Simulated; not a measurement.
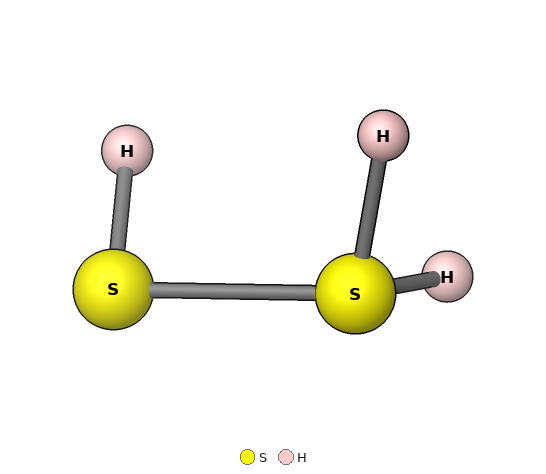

State: charge +1, singlet. Computed geometry: PBE0-D4/def2-TZVP optimisation. No frequency run is at hand to confirm it as a minimum. Level of theory: RKS PBE0-D4/def2-TZVPP.

Q: What is the HOMO–LUMO gap?

A: 6.40 eV.

Q: Estimate the HOMO energy (Kohn–Sham orbital).

A: −14.15 eV.

The PBE0-D4/def2-TZVPP run behind this (5 atoms in its input) took 1.3 s of wall time on 2 threads of Arm Neoverse V1. The host was shared, so the time is rough. The program was a development build.
